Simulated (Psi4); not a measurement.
# Run report: BF$_{2}$, energy and gradient calculation (part 1 of 2)

The run: energy and gradient calculation of BF$_{2}$, multiplicity 2. Method and program: TPSS/pcseg-3, UKS (Psi4 1.11).

The geometry comes from this level: PBE0-D4/def2-TZVP.

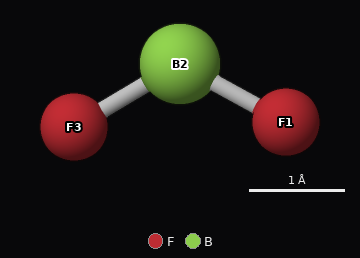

Fig. 1: The structure (ball-and-stick view, seen at a tilt; atoms are numbered from 1 in the order of the input). Bond lengths as drawn: B–F 1.31 Å.

## Input (job.json)
```
{
  "schema_name": "qcschema_input",
  "schema_version": 1,
  "molecule": {
    "schema_name": "qcschema_molecule",
    "schema_version": 2,
    "symbols": ["F", "B", "F"],
    "geometry": [0.96961847, -1.97344099, 0.30235618, 0.52723359, 0.45447913, 0.34260735, -1.51726111, 1.39631863, -0.67009688],
    "molecular_charge": 0,
    "molecular_multiplicity": 2,
    "fix_symmetry": "c1"
  },
  "driver": "gradient",
  "model": {
    "method": "tpss",
    "basis": "pcseg-3"
  },
  "keywords": {
    "reference": "uks",
    "scf_type": "df",
    "scf_initial_accelerator": "ediis",
    "puream": false
  }
}
```

Run on 1 thread of Intel Xeon (Granite Rapids), 16 GiB of memory available, shared host.

Launched with:
```bash
psi4 --qcschema job.json -n 1 --memory 1600MB
```

## Log
```
Psi4 1.11 release

gradient() will perform analytic gradient computation.

   => Loading Basis Set <=

    Name: PCSEG-3
    Role: ORBITAL
    Keyword: BASIS

         ---------------------------------------------------------
                                   SCF
                              UKS Reference
                        1 Threads,   1525 MiB Core
         ---------------------------------------------------------

  ==> Geometry <==

    Molecular point group: c1
    Full point group: Cs

    Geometry (in Bohr), charge = 0, multiplicity = 2:

       Center              X                  Y                   Z               Mass
    ------------   -----------------  -----------------  -----------------  -----------------
         F            1.109300096607    -1.861455638730     0.000000000000    18.998403162730
         B            0.740893163412     0.579117445489     0.000000000000    11.009305360000
         F           -1.538637183796     1.525865287158    -0.000000000000    18.998403162730

  Running in c1 symmetry.

  Rotational constants: A =      4.79437  B =      0.34283  C =      0.31995 [cm^-1]
  Rotational constants: A = 143731.64346  B =  10277.70807  C =   9591.83230 [MHz]
  Nuclear repulsion =   55.302284354231006

  Charge       = 0
  Multiplicity = 2
  Electrons    = 23
  Nalpha       = 12
  Nbeta        = 11

  ==> Algorithm <==

  SCF Algorithm Type is DF.
  DIIS enabled.
  MOM disabled.
  Fractional occupation disabled.
  Guess Type is SAD.
  Energy threshold   = 1.00e-08
  Density threshold  = 1.00e-08
  Integral threshold = 1.00e-12

  ==> Primary Basis <==

  Basis Set: PCSEG-3
    Blend: PCSEG-3
    Number of shells: 48
    Number of basis functions: 228
    Number of Cartesian functions: 228
    Spherical Harmonics?: false
    Max angular momentum: 4

  ==> DFT Potential <==

   => LibXC <=

    Version 7.1.2

   => Composite Functional: TPSS <=

    TPSS Meta-GGA XC Functional

    Deriv               =              1
    GGA                 =           TRUE
    Meta                =           TRUE

    Exchange Hybrid     =          FALSE
    MP2 Hybrid          =          FALSE

   => Exchange Functionals <=

    1.0000   XC_MGGA_X_TPSS

   => Correlation Functionals <=

    1.0000   XC_MGGA_C_TPSS

   => LibXC Density Thresholds  <==

    XC_MGGA_C_TPSS:  1.00E-15
    XC_MGGA_X_TPSS:  1.00E-15

   => Molecular Quadrature <=

    Radial Scheme          =       TREUTLER
    Pruning Scheme         =           NONE
    Nuclear Scheme         =       TREUTLER

    Blocking Scheme        =         OCTREE
    BS radius alpha        =              1
    Pruning alpha          =              1
    Radial Points          =             75
    Spherical Points       =            302
    Total Points           =          66695
    Total Blocks           =            561
    Max Points             =            255
    Max Functions          =            226
    Weights Tolerance      =       1.00E-15

   => Loading Basis Set <=

    Name: (PCSEG-3 AUX)
    Role: JKFIT
    Keyword: DF_BASIS_SCF

  ==> Integral Setup <==

  DFHelper Memory: AOs need 0.123 GiB; user supplied 0.221 GiB.
  SCF_SUBTYPE=INCORE selected. In-core MEM_DF algorithm will be used.
  Using in-core AOs.

  ==> MemDFJK: Density-Fitted J/K Matrices <==

    J tasked:                   Yes
    K tasked:                    No
    wK tasked:                   No
    Memory [MiB]:               226
    Algorithm:                 Core
    Schwarz Cutoff:           1E-12
    Mask sparsity (%):       1.3312
    Fitting Condition:        1E-10

   => Auxiliary Basis Set <=

  Basis Set: (PCSEG-3 AUX)
    Blend: DEF2-UNIVERSAL-JKFIT
    Number of shells: 75
    Number of basis functions: 275
    Number of Cartesian functions: 275
    Spherical Harmonics?: false
    Max angular momentum: 4

  Cached 100.0% of DFT collocation blocks in 0.896 [GiB].

  Minimum eigenvalue in the overlap matrix is 4.9817691283E-06.
  Reciprocal condition number of the overlap matrix is 3.5267938141E-07.
    Using symmetric orthogonalization.

  ==> Pre-Iterations <==

  SCF Guess: Superposition of Atomic Densities via on-the-fly atomic UHF (no occupation information).

   -------------------------
    Irrep   Nso     Nmo
   -------------------------
     A        228     228
   -------------------------
    Total     228     228
   -------------------------

  ==> Iterations <==

                           Total Energy        Delta E     RMS |[F,P]|

   @DF-UKS iter SAD:  -224.26435229433514   -2.24264e+02   0.00000e+00
   @DF-UKS iter   1:  -224.61889951312284   -3.54547e-01   2.38107e-03 DIIS/EDIIS
   @DF-UKS iter   2:  -224.45853848129343    1.60361e-01   4.07104e-03 DIIS/EDIIS
   @DF-UKS iter   3:  -224.69751896009333   -2.38980e-01   5.03153e-04 DIIS/EDIIS
   @DF-UKS iter   4:  -224.70270773065613   -5.18877e-03   3.80371e-05 DIIS
   @DF-UKS iter   5:  -224.70273591815811   -2.81875e-05   8.54064e-06 DIIS
   @DF-UKS iter   6:  -224.70273724922129   -1.33106e-06   1.43060e-06 DIIS
   @DF-UKS iter   7:  -224.70273728988158   -4.06603e-08   4.43938e-07 DIIS
   @DF-UKS iter   8:  -224.70273729043251   -5.50926e-10   4.09632e-07 DIIS
   @DF-UKS iter   9:  -224.70273729297801   -2.54551e-09   4.94549e-08 DIIS
   @DF-UKS iter  10:  -224.70273729302494   -4.69242e-11   7.77418e-09 DIIS
  Energy and wave function converged.

  ==> Post-Iterations <==

   Electrons on quadrature grid:
      Nalpha   =   12.0000003917 ; deviation = 3.917e-07
      Nbeta    =   11.0000004207 ; deviation = 4.207e-07
      Ntotal   =   23.0000008123 ; deviation = 8.123e-07

   @Spin Contamination Metric:   2.061328962E-03
   @S^2 Expected:                7.500000000E-01
   @S^2 Observed:                7.520613290E-01
   @S   Expected:                5.000000000E-01
   @S   Observed:                5.000000000E-01

    Orbital Energies [Eh]
    ---------------------

    Alpha Occupied:

       1A    -24.452329     2A    -24.452315     3A     -6.723564
       4A     -1.192556     5A     -1.167890     6A     -0.549458
       7A     -0.508719     8A     -0.464531     9A     -0.462144
      10A     -0.412455    11A     -0.397851    12A     -0.221750

    Alpha Virtual:

      13A     -0.062381    14A      0.022201    15A      0.025609
      16A      0.038508    17A      0.040119    18A      0.164876
      19A      0.167997    20A      0.191487    21A      0.200034
      22A      0.216197    23A      0.227730    24A      0.238107
      25A      0.251055    26A      0.294934    27A      0.295764
      28A      0.347431    29A      0.356094    30A      0.361203
      31A      0.418668    32A      0.428738    33A      0.477857
      34A      0.526366    35A      0.759101    36A      0.771927
      37A      0.821490    38A      0.828235    39A      0.842355
      40A      0.845151    41A      0.853367    42A      0.898235
      43A      0.941917    44A      0.979541    45A      0.984145
      46A      1.026707    47A      1.044638    48A      1.045882
      49A      1.055571    50A      1.056297    51A      1.106809
      52A      1.156343    53A      1.186541    54A      1.261829
      55A      1.294858    56A      1.334212    57A      1.416773
      58A      1.477872    59A      1.572273    60A      1.742610
      61A      1.827457    62A      1.876532    63A      1.990759
      64A      2.100420    65A      2.129294    66A      2.150575
      67A      2.161090    68A      2.194546    69A      2.257135
      70A      2.274549    71A      2.358407    72A      2.473226
      73A      2.504693    74A      2.511332    75A      2.644384
      76A      2.648006    77A      2.706844    78A      2.734801
      79A      2.743224    80A      2.760033    81A      2.815879
      82A      2.822332    83A      2.869568    84A      2.949550
      85A      3.126817    86A      3.156656    87A      3.227229
      88A      3.289177    89A      3.322738    90A      3.518823
      91A      3.523889    92A      3.548763    93A      3.580429
      94A      3.654291    95A      3.677561    96A      3.703938
      97A      3.726805    98A      3.794836    99A      3.855751
     100A      3.876753   101A      4.158124   102A      4.270623
     103A      4.342417   104A      4.561903   105A      4.603373
     106A      4.651132   107A      4.678876   108A      4.742183
     109A      4.842454   110A      5.040239   111A      5.067863
     112A      5.166107   113A      5.413344   114A      5.500826
     115A      5.626230   116A      5.658276   117A      5.661736
     118A      5.676661   119A      5.679492   120A      5.701224
     121A      5.717983   122A      5.739615   123A      5.764554
     124A      5.787270   125A      5.807151   126A      5.943955
     127A      5.958372   128A      6.026446   129A      6.112631
     130A      6.148038   131A      6.250910   132A      6.276764
     133A      6.331033   134A      6.381335   135A      6.619747
     136A      7.126505   137A      7.129806   138A      7.254094
     139A      7.305831   140A      7.378603   141A      7.522566
     142A      7.852585   143A      7.911765   144A      7.933777
     145A      8.056866   146A      8.058104   147A      8.210187
     148A      8.210862   149A      8.213527   150A      8.213572
     151A      8.280140   152A      8.292645   153A      8.390514
     154A      8.423944   155A      8.772850   156A      8.811802
     157A      9.056652   158A      9.086775   159A      9.208434
     160A      9.437921   161A      9.519806   162A     10.048147
     163A     10.060333   164A     10.126165   165A     10.232633
     166A     10.547071   167A     10.573329   168A     10.718344
     169A     10.722789   170A     10.741673   171A     10.789039
     172A     10.870749   173A     11.099970   174A     11.395615
     175A     11.415800   176A     11.434971   177A     11.445438
     178A     11.680734   179A     11.686561   180A     11.724387
     181A     11.725251   182A     11.801278   183A     11.806380
     184A     11.825050   185A     11.858445   186A     11.896720
     187A     11.924920   188A     11.965640   189A     12.021488
     190A     12.120784   191A     12.200897   192A     12.652911
     193A     12.712535   194A     12.788419   195A     12.908458
     196A     13.067348   197A     13.086265   198A     14.178809
     199A     14.262651   200A     17.026530   201A     18.148136
     202A     18.219937   203A     18.268758   204A     18.690758
     205A     18.734385   206A     20.985165   207A     21.036859
     208A     29.385208   209A     29.389895   210A     29.407003
     211A     29.417482   212A     29.470781   213A     29.496848
     214A     29.518115   215A     29.525826   216A     29.831039
     217A     29.843373   218A     32.714307   219A     32.978565
     220A     33.351243   221A     33.466029   222A     35.729122
     223A     35.848260   224A     55.188629   225A     58.269510
     226A     58.600303   227A    100.272661   228A    100.365012

    Beta Occupied:

       1A    -24.449950     2A    -24.449935     3A     -6.711906
       4A     -1.187929     5A     -1.163310     6A     -0.543076
       7A     -0.501589     8A     -0.460035     9A     -0.445693
      10A     -0.412023    11A     -0.393492

    Beta Virtual:
```

Time and hardware: the Psi4 run behind this (3 atoms in its input) needed 23 s of wall time on one thread of Intel Xeon 6975P-C (Granite Rapids). The machine was shared, so the time is rough.
